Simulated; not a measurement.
AgF: single-point calculation

System: AgF (2 atoms in the cell).
Method: DFT, PBE, plane waves, PAW, no spin polarisation.

The structure was built on a prototype by a generator. Some settings of this run were made unusual or wrong on purpose. The geometry comes from this level: r2SCAN.

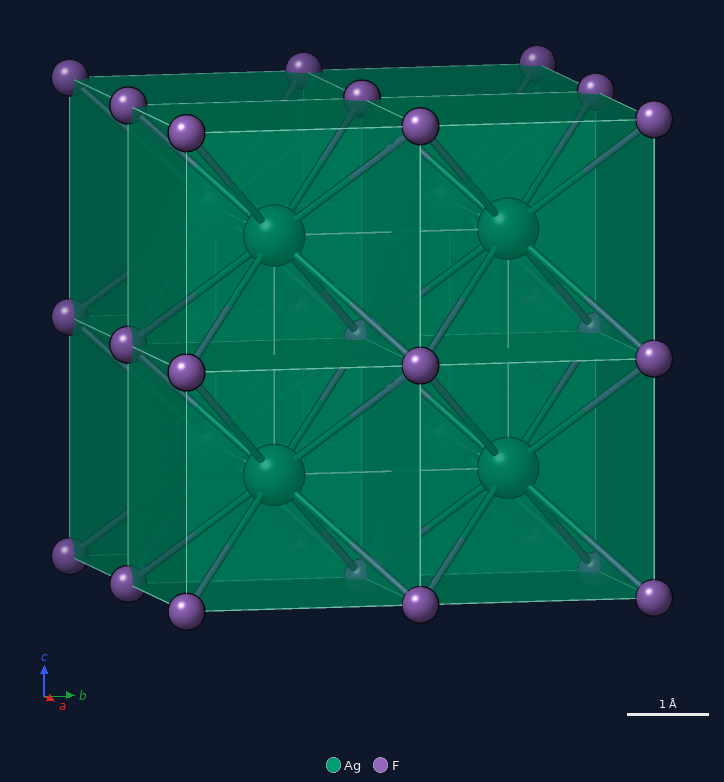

Figure 1. The input geometry (polyhedral view of the cell of the calculation, seen slightly off an axis; polyhedra are completed across the faces of the cell). An atom can appear more than once, as a periodic image.

The input
```yaml
crystal:
  lattice:
    - [2.9756423455, 0.0, 0.0]
    - [0.0, 2.9756423455, 0.0]
    - [0.0, 0.0, 2.9756423455]
  atoms:
    - { symbol: Ag, position: [0.0, 0.0, 0.0] }
    - { symbol: F, position: [0.5, 0.5, 0.5] }
kpoints:
  mp_grid: { grid: [1, 1, 8] }
hamiltonian:
  xc: pbe
scf:
  occupations: { method: fermi_dirac, width: 0.02 }
  n_extra_bands: 4
output:
  forces: true
  stress: true
  eigenvalues: true
```

Command:
```bash
dft run input.yaml --threads 4 --pin off --max-ram 3686MiB --backend cpu --events-out ev --progress --plain --runs-dir out
```

What the program printed
```
Warning: crystal.symmetry: narrowed to the stabiliser of the k-point mesh — unitary ops 48 → 16; excluded 32 operations that carry a point of the 1×1×8 mesh (shift [0, 0, 0]) off the mesh (the run samples exactly the mesh kpoints.mp_grid names, as under crystal.symmetry.detect: false, and its converged state has the mesh's symmetry, not the crystal's; ε∞, the Born charges and the force constants of a linear response (`dielectric:` by the response, `phonons.method: dfpt`) are averaged over those of the crystal's operations that the state keeps within a tolerance, where `mesh_tensors`, `unaveraged_element` or `gamma_mean_max_change_ev_ang2` stands beside them; a row that `dielectric.field_direction` solves alone is averaged likewise, with nothing beside; a Γ-centred mesh of equal divisions is mapped onto itself by every operation and keeps the whole group, as does a half-shifted one under kpoints.further_shifts: images)
scf.n_extra_bands = 4 over 13 filled bands (N_el = 26.0): the run solves 17 bands
Engine: dft, aarch64-unknown-linux-gnu
Pseudopotentials: kind: paw
Pseudopotential: Ag, paw, valence charge 19, recommended cutoff 420 eV (normal), Ag.paw
Pseudopotential: F, paw, valence charge 7, recommended cutoff 420 eV (normal), F.paw
Functional definition: PBE
  parameter kappa = 0.804
  parameter beta = 0.06672455060314922
  exchange = pbe_x(kappa = kappa, mu = beta*pi^2/3)
  correlation = pbe_c(beta = beta)
Crystal: 2 atoms, lattice volume = 26.348 Å³
Basis set: ecut = 420 eV, 485 PW (Γ), exchange–correlation on 40×40×40 points (8 copies of the dense FFT grid, shifted against one another)
Bands: 17, of which v1, the nominal top of the filled ones, is band 13 counted from 1 (12 counted from 0)
Symmetry: 16 space group operations
k-points: 5 of 8
Non-local potential: Ag, projectors of the file, l = 0: 3, l = 1: 2, l = 2: 2, l = 3: 1
Non-local potential: F, projectors of the file, l = 0: 2, l = 1: 2, l = 2: 1
PAW form: soft (Blöchl's): semilocal exchange-correlation on the pseudo side does not see the compensation charge
PAW one-centre angular grid: Ag, 590 points (default); XC on 64 Gauss nodes
PAW one-centre angular grid: F, 110 points (default); XC on 64 Gauss nodes
Initial density: superposition of atomic densities (neutral atoms: chi_scale 0, normalization atom), corrected by the library's trained network
Initial wavefunctions: pseudopotential atomic-orbital guess
Functional: x = pbe(κ = 0.804, μ = 0.2195149727645171), c = pbe(β = 0.06672455060314922)
SCF iter   1: F=—  HF=-8397.009050 eV  |F-HF|=—  |Δ(HF+E_count)|=         —  Δρ=5.98e-2  dr2=2.60e-1  ethr=1.77e-3  ⟨swp⟩=5.0  Hψ=388  notcnv=0
preconditioner: auto → none  [insulator: Δε(μ)=0.427 eV  Ē_g=16.235 eV  σ=0.020 eV  W_gap=0.54  n_scr=6 (ndim 8)  ℏωp=30.7 eV  f_vac=0.000  D(μ)=7.27/eV (n_scr^D=170)  ε∞_Penn≈4.6]
SCF iter   2: F=—  HF=-8396.971082 eV  |F-HF|=—  |Δ(HF+E_count)|=   3.80e-2  Δρ=2.66e-2  dr2=4.36e-2  ethr=9.99e-4  ⟨swp⟩=2.0  Hψ=144  notcnv=0
SCF iter   3: F=—  HF=-8396.974328 eV  |F-HF|=—  |Δ(HF+E_count)|=   3.25e-3  Δρ=2.45e-3  dr2=8.83e-4  ethr=1.68e-4  ⟨swp⟩=2.0  Hψ=150  notcnv=0
SCF iter   4: F=—  HF=-8396.974636 eV  |F-HF|=—  |Δ(HF+E_count)|=   3.08e-4  Δρ=6.48e-4  dr2=6.73e-5  ethr=3.40e-6  ⟨swp⟩=2.8  Hψ=162  notcnv=0
SCF iter   5: F=—  HF=-8396.974827 eV  |F-HF|=—  |Δ(HF+E_count)|=   1.90e-4  Δρ=1.73e-4  dr2=4.11e-6  ethr=2.59e-7  ⟨swp⟩=2.0  Hψ=146  notcnv=0
SCF iter   6: F=-8396.974828 eV  HF=-8396.974828 eV  |F-HF|=4.83e-8  |Δ(HF+E_count)|=   1.67e-6  Δρ=1.66e-5  dr2=2.58e-8  ethr=3.85e-10  ⟨swp⟩=3.8  Hψ=419  notcnv=0
the search or the solves at the SCF's close seem to have found levels that the self-consistency loop had missed (the run counts 1). By its estimate they hold under 1e-12 electrons; where the run keeps them, the occupations were computed again with them
SCF 1 converged in 6 iterations: F = -8396.974828 eV  dr2 = 2.58e-8
  greatest PAW one-centre occupation: 1.000 electrons in one spin orbital (limit 2), on the Ag atom at site 0 (counted from 0), in its partial waves of l = 0
SCF converged after 6 iterations
Free energy (F): -8396.974828 eV
Harris-Foulkes:  -8396.974828 eV  (|F-HF|=4.83e-8)
Internal energy: -8396.966471 eV  (E = F + TS)
E sigma→0 (E₀):  -8396.970649 eV
Entropy (-TS):   -0.008358 eV (-4.179 meV/atom)
Fermi energy:    10.567932 eV
--- Per-component energies (eV) ---
  E_band       = -289.817390
  E_kinetic    = 736.518980
  E_local      = -2816.394011  (includes V_loc(G=0)·N_el)
  E_nonlocal   = 157.519144
  E_hartree    = 1225.126147
  E_xc         = -263.160593
  E_vxc        = -335.060756  (∫ρ·V_xc dr)
  E_paw        = -4105.759629  (= ΣΔE_a)
  E_vpaw       = -482.655857  (= ΣTr[D̂ρ^β])
  E_aug_tail   = 0.002441  (compensation charges beyond the density's cutoff)
  E_ewald      = -3330.818949
  E_smearing   = -0.008358  (= −TS)
  E_closure    = 0.000000  (closes the sum)
  Σ components = -8396.974828   (vs F -8396.974828, Δ=0.00e0)
--- Forces (eV/Å), atoms counted from 1 ---
  atom   1  Ag    -0.00000000    -0.00000000     0.00000000
  atom   2  F      0.00000000     0.00000000     0.00000000
  max |Σ_I F_I| component: 6.11e-30 eV/Å
--- Stress (GPa, compression-positive) ---
       12.266861       0.000000       0.000000
        0.000000      12.266861       0.000000
        0.000000       0.000000      12.024684
  P = ⅓ Tr σ = 12.1861 GPa (121.861 kbar)
--- Band table (eV; the first three rows and the last of 5) ---
  k-point 0: bands = ["-78.3867", "-42.0084", "-41.8142", "-41.8142", "-10.8203", "7.7430", "7.9647", "8.1354", "8.4138", "8.4138", "9.8296", "9.8296", "10.0319", "10.2777", "27.6810", "27.7753", "27.8430"]
  k-point 1: bands = ["-78.3861", "-42.0177", "-41.8135", "-41.8135", "-10.7864", "7.2448", "7.9954", "8.2464", "8.2464", "8.2698", "9.9786", "9.9786", "10.0420", "10.9986", "24.9672", "27.8663", "27.9034"]
  k-point 2: bands = ["-78.3847", "-42.0401", "-41.8117", "-41.8117", "-10.7034", "6.2976", "7.9259", "7.9259", "8.0705", "8.9039", "10.0667", "10.2582", "10.2582", "12.3687", "21.9640", "27.6320", "27.9733"]
  k-point 4: bands = ["-78.3828", "-42.0716", "-41.8093", "-41.8093", "-10.5828", "5.3368", "7.5684", "7.5684", "8.1796", "9.9002", "10.1017", "10.5658", "10.5658", "16.0996", "16.4859", "27.2490", "27.8887"]
```

What the run reported

```csv
quantity,value
outcome,converged
space group (tolerance 0.01 Å),Pm-3m (221)
electrons treated,26
free energy,−8396.9748 eV
Fermi energy,10.568 eV
band gap,none (metallic)
pressure,12.19 GPa
largest force (length of the vector),under 0.001 eV/Å
hardware,"4 threads of Arm Neoverse V1, 112 GiB of memory available, shared host"
peak memory,0.27 GiB
```

Some settings of this run were drawn to be unusual or wrong. It converged; results that depend on the unusual settings are not reference values. The program warns: the k-point mesh lowers the symmetry that the run can use.

Time and hardware: the run behind this (2 atoms in its input) needed 0.3 s of wall time on 4 threads of Arm Neoverse V1. The machine was shared, and the program was a development build.
